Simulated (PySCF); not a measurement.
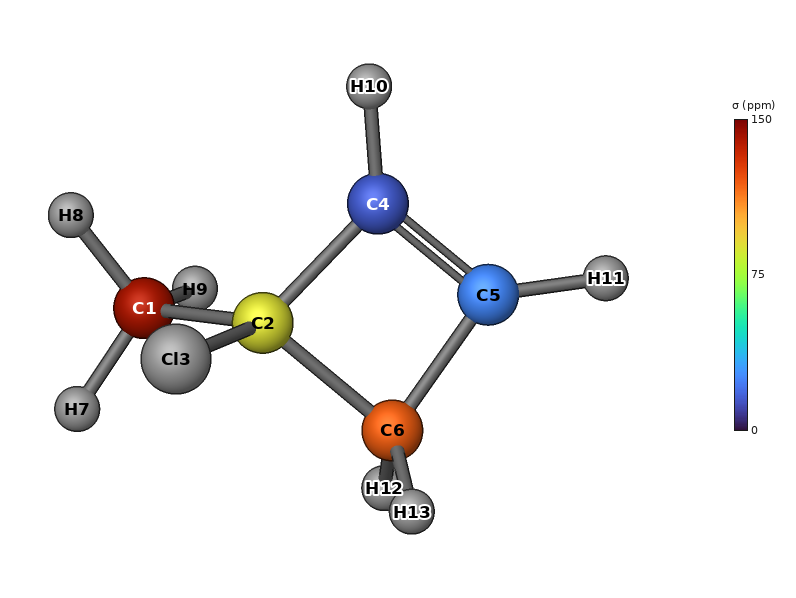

Atoms are coloured by their isotropic NMR shieldings (C only, the others grey). The computed structure is the end point of a PBE0-D3(BJ)/def2-SVP optimisation. No frequency run is at hand to confirm it as a minimum. Level of theory: GIAO WP04/pcSseg-2 NMR shielding, non-relativistic, gas phase (PySCF 2.14.0).

Give the isotropic NMR shieldings of the C atoms atom by atom.

| atom | σ (ppm) |
| --- | --- |
| C1 | 140.3 |
| C2 | 89.0 |
| C4 | 16.2 |
| C5 | 25.9 |
| C6 | 118.5 |

Cost: the WP04/pcSseg-2 NMR shielding run behind this (13 atoms in its input) took 70 s of wall time on one thread (processor not recorded).
